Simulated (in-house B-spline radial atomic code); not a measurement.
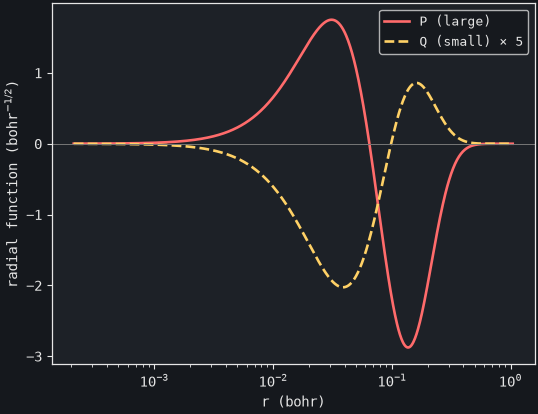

The Am⁵⁸⁺ ion in the configuration [Ne] 3s2 3p5 3d10 4s2 4p6 4d2 (3p1/2: 1, 3p3/2: 4, 4d3/2: 0.8, 4d5/2: 1.2). Level of theory: Dirac-Hartree-Fock, average of configuration, Fermi nucleus, basis-set limit. Computed with an in-house B-spline radial code.

The plot shows the large and small radial components of one occupied spinor.

Which spinor (n, l, j) is it?

It is 3p3/2. The spinor has κ = −2: the large component has l = 1 and 1 radial node (r = 0.0648 bohr), the small one has l = 2. The small component carries 1.0 % of the norm; ⟨r⟩ = 0.147 bohr and the eigenvalue is −7973 eV. The nodes of P give n − l − 1 and its extent picks the shell; Q has as many nodes as P for κ < 0 and one more for κ > 0.

The calculation behind this needed 0.57 s on one thread (processor not recorded).
